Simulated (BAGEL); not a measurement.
# CH4GeNO (SMILES [N]=C[O][GeH3]) at UHF/6-31G(d) (density fitting with qzvpp-jkfit, spherical functions)

Aim: the energy change on altering one bond length of CH4GeNO at UHF/6-31G* (density fitting with qzvpp-jkfit, spherical functions), from 2 runs. 

The calculation is run with BAGEL 1.2.2.

37 further runs of the same task are left out: 4 that didn't finish, 33 set aside as unsound or not needed.

## 1. The system as given

CH4GeNO has 8 atoms, charge 0, and is taken as a doublet. SMILES: `[N]=C[O][GeH3]`. Geometry: a GFN2-xTB relaxation, a rough one for these elements and not checked as a minimum.

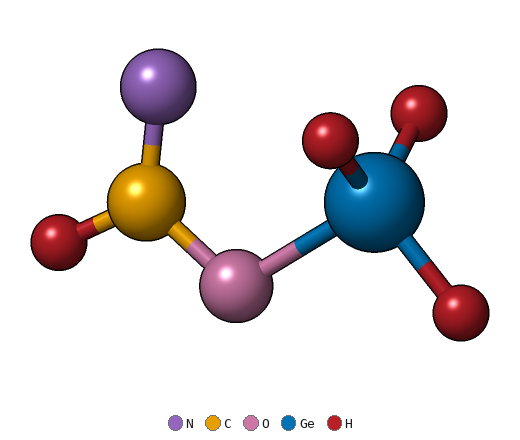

Viewed from a chosen angle; nitrogen purple, carbon amber, oxygen pink, germanium blue, hydrogen red.

## 2. The energy at UHF/6-31G(d) (density fitting with qzvpp-jkfit, spherical functions)

The input, calc.json:

```json
{ "bagel": [

{
  "title": "molecule",
  "basis": "6-31gs.json",
  "df_basis": "qzvpp-jkfit",
  "angstrom": "true",
  "geometry": [
    { "atom": "N", "xyz": [    1.104080,   -0.761750,    1.075290 ] },
    { "atom": "C", "xyz": [    1.346680,    0.265090,    0.432980 ] },
    { "atom": "O", "xyz": [    0.479070,    0.832670,   -0.388540 ] },
    { "atom": "Ge", "xyz": [   -1.071010,   -0.151400,   -0.386280 ] },
    { "atom": "H", "xyz": [    2.314440,    0.779300,    0.506490 ] },
    { "atom": "H", "xyz": [   -1.594160,   -0.108420,    1.010060 ] },
    { "atom": "H", "xyz": [   -0.707630,   -1.507670,   -0.889940 ] },
    { "atom": "H", "xyz": [   -1.871450,    0.652180,   -1.360070 ] }
  ]
},
{ "title": "uhf", "nopen": 1 },
{ "title": "print", "file": "orbitals.molden", "orbitals": "true" }

]}
```

The basis set 6-31G* is read from a file made from the Basis Set Exchange's data (not shown).

On the command line:

```bash
$ BAGEL_NUM_THREADS=1 BAGEL calc.json > calc.out
```

The program printed:

```text
* using 1 threads per process

  ===============================================================
  ===============================================================

  *** Geometry ***

  { "atom" : "N", "xyz" : [      2.086409,     -1.439499,      2.032004 ] },
  { "atom" : "C", "xyz" : [      2.544856,      0.500947,      0.818214 ] },
  { "atom" : "O", "xyz" : [      0.905311,      1.573518,     -0.734234 ] },
  { "atom" : "Ge", "xyz" : [     -2.023916,     -0.286105,     -0.729963 ] },
  { "atom" : "H", "xyz" : [      4.373658,      1.472664,      0.957127 ] },
  { "atom" : "H", "xyz" : [     -3.012526,     -0.204884,      1.908737 ] },
  { "atom" : "H", "xyz" : [     -1.337227,     -2.849083,     -1.681743 ] },
  { "atom" : "H", "xyz" : [     -3.536528,      1.232442,     -2.570160 ] },

  Number of auxiliary basis functions:      567

  Since a DF basis is specified, we compute 2- and 3-index integrals:
    o Being stored without compression. Storage requirement is 0.031 GB

  Number of basis functions:       82
  Number of electrons      :       57

    * METHOD: MOLECULE                             0.36

  *** Open-shell HF ***

  === Nuclear Repulsion ===
   265.3240764658

      * DIIS with orbital gradients will be used.

  === UHF iteration (6-31gs.json) ===
      0      -2244.28180825          0.03767709           0.18
      1      -2244.45955012          0.02287305           0.17
      2      -2244.50768327          0.01383361           0.18
      3      -2244.53037622          0.00170467           0.18
      4      -2244.53198174          0.00086544           0.19
      5      -2244.53262651          0.00047460           0.19
      6      -2244.53304278          0.00033119           0.19
      7      -2244.53343258          0.00020890           0.19
      8      -2244.53378589          0.00008916           0.19
      9      -2244.53390789          0.00005046           0.19
     10      -2244.53395780          0.00002869           0.19
     11      -2244.53399643          0.00001896           0.18
     12      -2244.53401566          0.00001903           0.19
     13      -2244.53403575          0.00001694           0.18
     14      -2244.53408312          0.00001211           0.18
     15      -2244.53409226          0.00000732           0.18
     16      -2244.53409207          0.00000404           0.18
     17      -2244.53409193          0.00000259           0.19
     18      -2244.53409161          0.00000242           0.18
     19      -2244.53409209          0.00000121           0.19
     20      -2244.53409233          0.00000042           0.19
     21      -2244.53409234          0.00000019           0.19
     22      -2244.53409234          0.00000011           0.19
     23      -2244.53409234          0.00000004           0.18
     24      -2244.53409234          0.00000002           0.19
     25      -2244.53409234          0.00000001           0.19
    * SCF iteration converged.

    * S^2 (UHF) is 0.8211

    * Permanent dipole moment:
           (    0.400173,    -0.200597,     0.329289) a.u.

    * METHOD: UHF                                  5.08

    * METHOD: PRINT                                0.02

  ===============================================================
```

Wall time 5.7 s (1 thread of Arm Neoverse V1, shared host); peak memory 0.14 GiB.

## 3. The distorted shape at the same level

The input, input.json:

```json
{ "bagel": [

{
  "title": "molecule",
  "basis": "6-31gs.json",
  "df_basis": "qzvpp-jkfit",
  "angstrom": "true",
  "geometry": [
    { "atom": "N", "xyz": [       0.813714,      -0.916033,       1.053234 ] },
    { "atom": "C", "xyz": [       1.056314,       0.110807,       0.410924 ] },
    { "atom": "O", "xyz": [       0.188704,       0.678387,      -0.410596 ] },
    { "atom": "Ge", "xyz": [      -1.361376,      -0.305683,      -0.408336 ] },
    { "atom": "H", "xyz": [       2.314440,       0.779300,       0.506490 ] },
    { "atom": "H", "xyz": [      -1.884526,      -0.262703,       0.988004 ] },
    { "atom": "H", "xyz": [      -0.997996,      -1.661953,      -0.911996 ] },
    { "atom": "H", "xyz": [      -2.161816,       0.497897,      -1.382126 ] }
  ]
},

{
  "title": "uhf",
  "nopen": 1
},

{
  "title": "print",
  "file": "orbitals.molden",
  "orbitals": "true"
}

]}
```

The basis set 6-31G* is read from a file made from the Basis Set Exchange's data (not shown).

On the command line:

```bash
$ BAGEL_NUM_THREADS=1 BAGEL input.json > input.out
```

The program printed:

```text
* using 1 threads per process

  ===============================================================
  ===============================================================

  *** Geometry ***

  { "atom" : "N", "xyz" : [      1.537697,     -1.731051,      1.990324 ] },
  { "atom" : "C", "xyz" : [      1.996144,      0.209395,      0.776534 ] },
  { "atom" : "O", "xyz" : [      0.356599,      1.281966,     -0.775914 ] },
  { "atom" : "Ge", "xyz" : [     -2.572628,     -0.577657,     -0.771643 ] },
  { "atom" : "H", "xyz" : [      4.373658,      1.472664,      0.957127 ] },
  { "atom" : "H", "xyz" : [     -3.561238,     -0.496437,      1.867057 ] },
  { "atom" : "H", "xyz" : [     -1.885939,     -3.140636,     -1.723423 ] },
  { "atom" : "H", "xyz" : [     -4.085240,      0.940889,     -2.611840 ] },

  Number of auxiliary basis functions:      567

  Since a DF basis is specified, we compute 2- and 3-index integrals:
    o Being stored without compression. Storage requirement is 0.031 GB

  Number of basis functions:       82
  Number of electrons      :       57

    * METHOD: MOLECULE                             0.37

  *** Open-shell HF ***

  === Nuclear Repulsion ===
   263.7840139351

      * DIIS with orbital gradients will be used.

  === UHF iteration (6-31gs.json) ===
      0      -2244.20465660          0.03952503           0.18
      1      -2244.38766991          0.02631695           0.19
      2      -2244.44960923          0.01642533           0.19
      3      -2244.48272290          0.00200495           0.18
      4      -2244.48597791          0.00094451           0.19
      5      -2244.48710724          0.00052708           0.19
      6      -2244.48791429          0.00031054           0.18
      7      -2244.48840835          0.00018125           0.19
      8      -2244.48869363          0.00009372           0.19
      9      -2244.48882743          0.00004869           0.18
     10      -2244.48888452          0.00003158           0.19
     11      -2244.48892576          0.00002919           0.18
     12      -2244.48896051          0.00002467           0.18
     13      -2244.48901741          0.00001780           0.18
     14      -2244.48904062          0.00000966           0.19
     15      -2244.48903984          0.00000492           0.18
     16      -2244.48904116          0.00000326           0.19
     17      -2244.48904103          0.00000192           0.19
     18      -2244.48904113          0.00000119           0.19
     19      -2244.48904121          0.00000067           0.19
     20      -2244.48904126          0.00000033           0.19
     21      -2244.48904126          0.00000020           0.19
     22      -2244.48904126          0.00000015           0.19
     23      -2244.48904126          0.00000009           0.19
     24      -2244.48904126          0.00000005           0.18
     25      -2244.48904126          0.00000003           0.18
     26      -2244.48904126          0.00000002           0.19
     27      -2244.48904126          0.00000001           0.19
    * SCF iteration converged.

    * S^2 (UHF) is 0.8596

    * Permanent dipole moment:
           (    0.512036,    -0.159578,     0.351248) a.u.

    * METHOD: UHF                                  5.47

    * METHOD: PRINT                                0.02

  ===============================================================
```

Run time: 6 s. Hardware: 1 thread of Arm Neoverse V1, shared host; peak memory 0.14 GiB.

## 4. Outcome

At UHF/6-31G* (density fitting with qzvpp-jkfit, spherical functions):

```
                                                         quantity           value
                                        first shape: total energy  -2244.53409 Eh
                                       first shape: dipole moment          1.41 D
                                                first shape: ⟨S²⟩           0.821
                                    distorted shape: total energy  -2244.48904 Eh
                                   distorted shape: dipole moment          1.63 D
                                            distorted shape: ⟨S²⟩           0.860
energy change with the C2–H5 bond stretched from 1.098 to 1.428 Å        1.226 eV
```

In words: With the C2–H5 bond stretched from 1.098 to 1.428 Å the energy rises by 1.23 eV (28 kcal/mol). The first shape isn't relaxed at this level, so the change isn't measured from a minimum. ⟨S²⟩ (distorted shape) is 0.86 where a pure doublet has 0.75: the reference is spin-contaminated.
